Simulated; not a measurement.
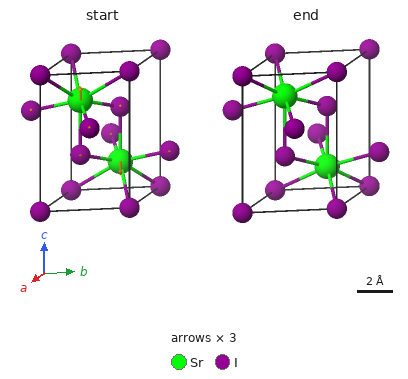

The structure of crystalline Sr$_{2}$I$_{3}$ (built on the A-type sesquioxide_164 type) (coarse preliminary run) before (left) and after (right) a relaxation, at one scale. The orange arrows give the displacements (the part carried along by the change of the cell is left out), 3 times their true length.

The picture is a ball-and-stick view of the cell of the calculation, seen slightly off an axis.

Case: A-type sesquioxide type (P-3m1, No. 164).

These are results of DFT PBE, scalar-relativistic, plane waves, PAW, not measurements. Set-up: plane-wave cutoff 420 eV; k-point mesh 6 × 6 × 2; occupations gaussian; smearing width 0.1 eV; no spin polarisation; cell and atoms relaxed; force threshold 0.04 eV/Å; at most 70 steps.

> What changed between the two?

The largest moves relative to the cell, 0.29 Å, are those of Sr atoms. By element the largest moves are Sr 0.29 Å, I 0.05 Å. The volume changes by +11.9 %, with a = b 5.190 → 5.486 Å (+5.7 %), c 8.075 → 8.089 Å (+0.2 %). Among the contacts that change: I–Sr 3.230 → 3.569 Å, I–Sr 3.126 → 3.363 Å. Among the angles between lasting bonds that change: Sr–I–Sr 87.4° → 80.5°, Sr–I–Sr 92.6° → 99.5°, Sr–I–Sr 106.5° → 109.6°. The space group stays P-3m1 (No. 164). After 3 accepted moves (4 points after the start) the energy has fallen by 112 meV per atom. The largest force component goes from 0.97 to 0.023 eV/Å. The pressure goes from 4.14 to 0.05 GPa. The SCF was repeated once at an unchanged geometry on a basis and grid sized afresh for the cell, which shifted the energy by 0.3 meV per atom at most. Cost: 44 s on 1 thread of Arm Neoverse V1 (shared host), peak memory 0.47 GiB.

Limits of the set-up: the k-point mesh is coarse for a cell with partly filled bands; an odd number of electrons was run without spin polarisation, which fails if the electron would localise.
